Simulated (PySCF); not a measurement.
| atom | x (Å) | y (Å) | z (Å) |
| --- | --- | --- | --- |
| C | 2.4600 | 0.9474 | 1.0874 |
| C | 1.8657 | 0.5225 | -0.2094 |
| C | 0.6165 | 0.1026 | -0.4437 |
| C | -0.4295 | -0.0270 | 0.5347 |
| C | -1.6888 | -0.4482 | 0.3105 |
| C | -2.2494 | -0.8564 | -0.9538 |
| N | -3.4577 | -1.2310 | -1.0007 |
| H | 1.7544 | 0.8946 | 1.9096 |
| H | 2.8251 | 1.9713 | 1.0047 |
| H | 3.3179 | 0.3164 | 1.3212 |
| H | 2.5520 | 0.5700 | -1.0461 |
| H | 0.3636 | -0.1655 | -1.4601 |
| H | -0.1719 | 0.2418 | 1.5505 |
| H | -2.3866 | -0.5032 | 1.1345 |
| H | -1.5876 | -0.8206 | -1.8288 |
| H | -3.7911 | -1.5057 | -1.9219 |

Geometry: GFN2-xTB.

These are results of PySCF 2.14.0, PBE0/pcSseg-1, SCF density, gas phase, non-relativistic, not measurements.

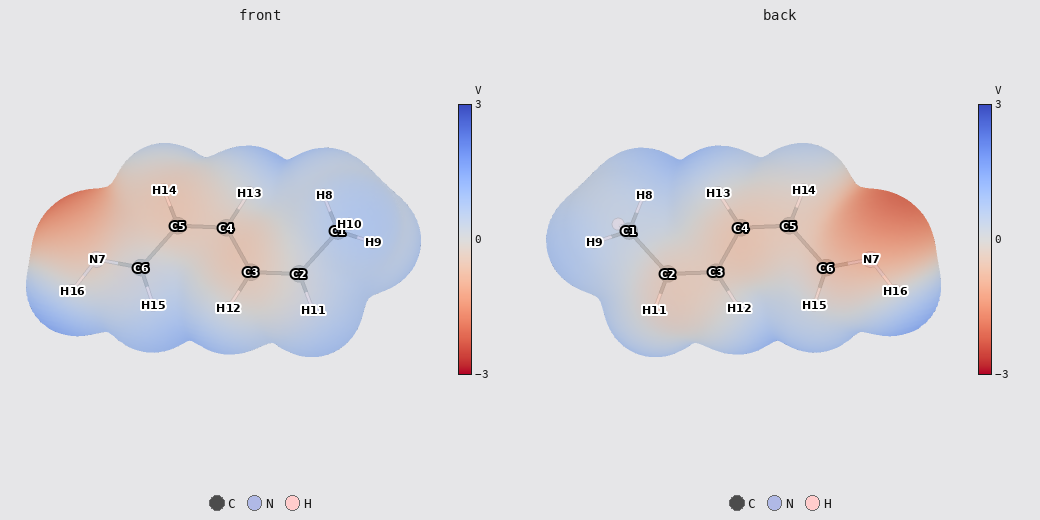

C₆H₉N (SMILES [H]/N=C/C=C\C=C/C). The molecular electrostatic potential painted on the density surface at 0.002 e/bohr³, seen from the front and from behind; the colour scale runs from red (negative) to blue (positive).

### Which sites attract a positive test charge, and which a negative one?

A positive charge is drawn to the negative regions and a negative charge to the positive ones. The most negative region (about −2.0 V) lies over N7, the most positive (about +1.4 V) over H16. N7 is a likely acceptor of a hydrogen bond.

### How polar is the molecule by this calculation?

Its dipole moment is 2.82 D.

Time and hardware: the PBE0/pcSseg-1 NMR shielding run behind this (16 atoms in its input) needed 70 s on one thread (processor not recorded).
